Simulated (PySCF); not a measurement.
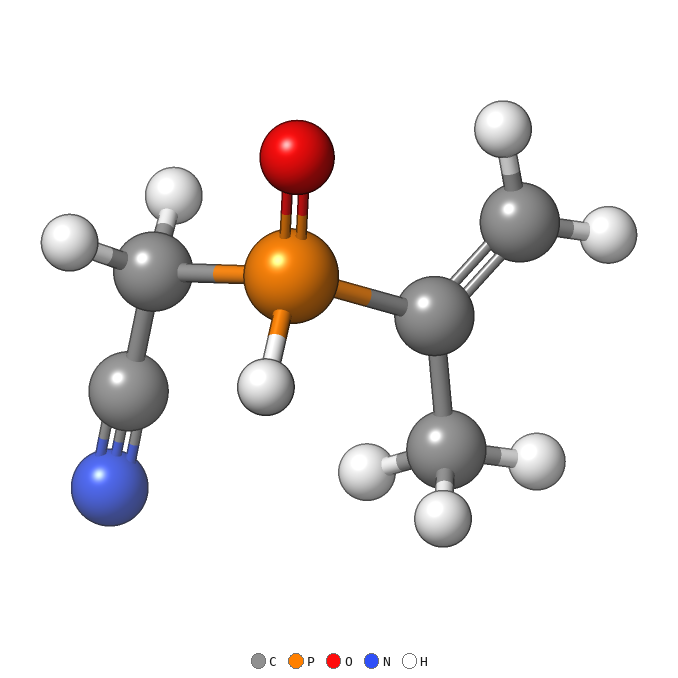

Double and triple bonds are drawn as two and three sticks.

Computed geometry: GFN2-xTB optimisation. No frequency run is at hand to confirm it as a minimum.

Description:

It has 16 atoms: 5 carbon, 8 hydrogen, 1 nitrogen, 1 oxygen and 1 phosphorus (C₅H₈NOP). SMILES: `C=C(C)[P@@H](=O)CC#N`. It has no ring. Among its groups: nitrile, alkene. This geometry has C1 symmetry. Coordination: 2 C trigonal planar; 2 C tetrahedral; 1 P tetrahedral; 1 C linear.

The parts below concern this one geometry. Atoms keep their numbers from picture to picture.

**Geometry**

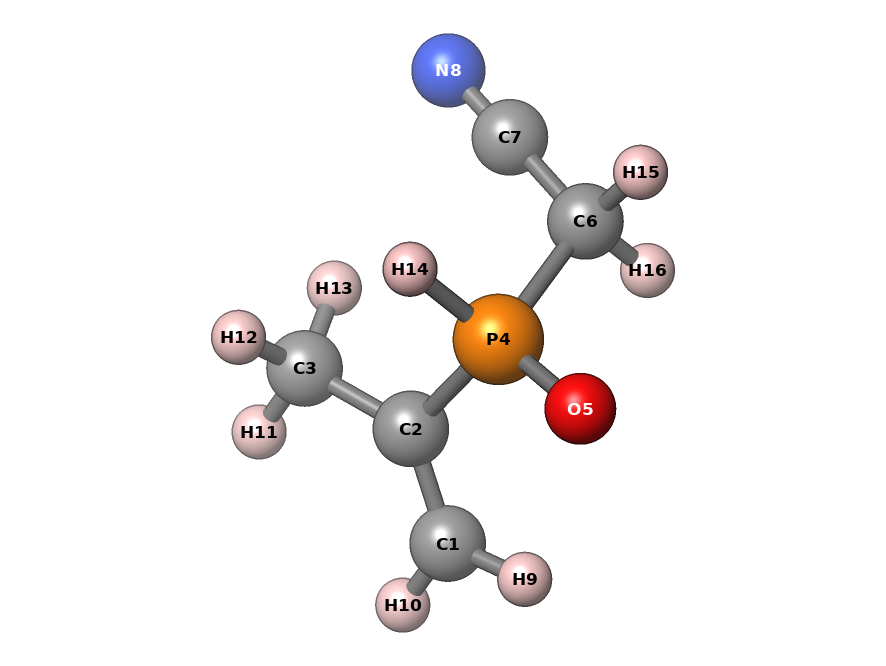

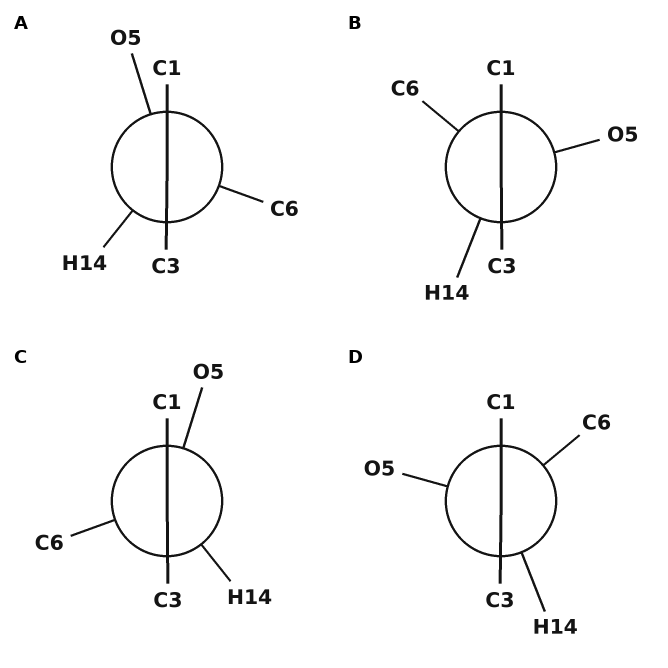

Atoms fade into the background with distance from the viewer. Bonds that would overlap in a projection are set slightly apart. No frequency run is at hand to confirm it as a minimum.

Which Newman projection shows the view along C2–P4, with C2 in front?

A. The torsion angle C3–C2–P4–O5 is 165°, antiperiplanar (anti).

**Electronic properties**

No frequency run is at hand to confirm it as a minimum. Method: PBE0/def2-SVPD, gas phase (PySCF 2.14.0). Excitations: vertical, linear response.

What does the calculation give?

- dipole moment: 1.73 D
- HOMO energy (Kohn–Sham orbital): −8.33 eV
- LUMO energy (Kohn–Sham orbital): −1.05 eV
- HOMO–LUMO gap: 7.27 eV
- mean static polarisability: 87.7 bohr³
- lowest vertical singlet excitation: 5.96 eV
- its oscillator strength: 0.003
- brightest of the 6 lowest singlets: 6.90 eV
- its oscillator strength: 0.31

**NMR shielding**

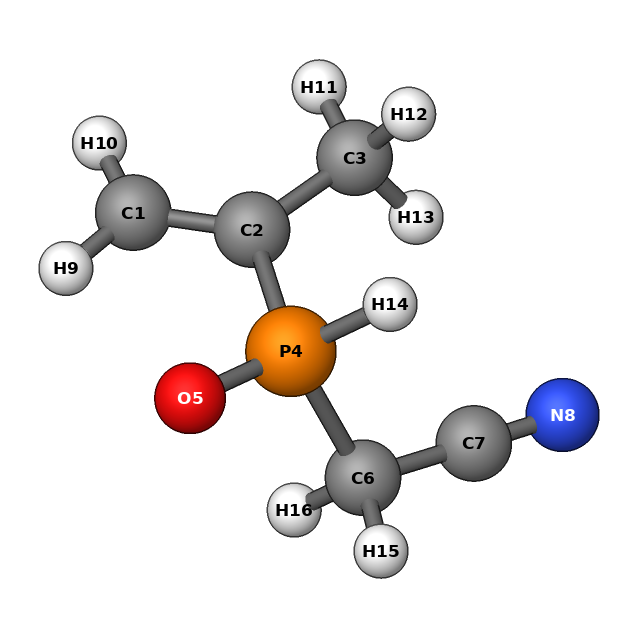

No frequency run is at hand to confirm it as a minimum. Method: GIAO PBE0/pcSseg-1 NMR shielding, non-relativistic, gas phase (PySCF 2.14.0). Principal shieldings σ11 ≤ σ22 ≤ σ33, span Ω = σ33 − σ11, skew κ = 3(σiso − σ22)/Ω.

Give the shielding tensors of the N atoms.

```json
{"atom": "N8", "σ11": "−207.0", "σ22": "−204.3", "σ33": "290.3", "σiso": "−40.3", "Ω": "497.2", "κ": "0.99"}
```

Shieldings and span in ppm.

**Charges**

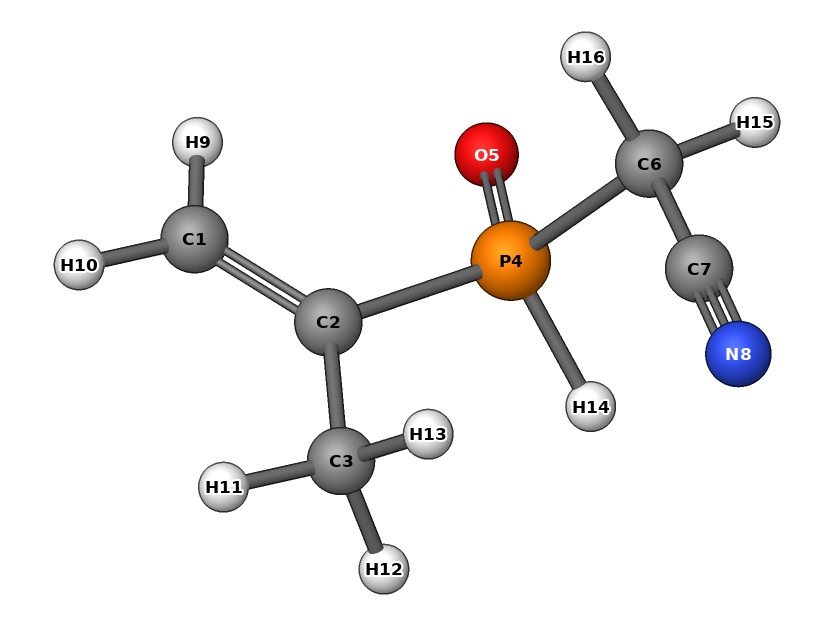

The questions are on Mulliken charges. No frequency run is at hand to confirm it as a minimum. Properties computed with PBE0/pcSseg-1, gas phase (PySCF 2.14.0).

Give the Mulliken charges atom by atom.

| atom | value (e) |
| --- | --- |
| C1 | −0.03 |
| C2 | −0.69 |
| C3 | −0.14 |
| P4 | 0.93 |
| O5 | −0.60 |
| C6 | −0.42 |
| C7 | 0.05 |
| N8 | −0.25 |
| H9 | 0.14 |
| H10 | 0.12 |
| H11 | 0.13 |
| H12 | 0.14 |
| H13 | 0.17 |
| H14 | 0.04 |
| H15 | 0.21 |
| H16 | 0.21 |

Mulliken values depend strongly on the basis set and can even reverse the polarity of a bond. The geometry is semi-empirical. Around P such bond lengths and angles can be off by a tenth of an ångström or more and by several degrees, and values that hang on the shape move with them.

Wall times with 16 atoms in the input: PBE0/pcSseg-1 NMR shielding, 41 s; TDDFT PBE0/def2-SVPD, 55 s. They ran on one thread of Intel Xeon Platinum 8259CL. Each time covers all that its run computed. The hosts were shared with other jobs.
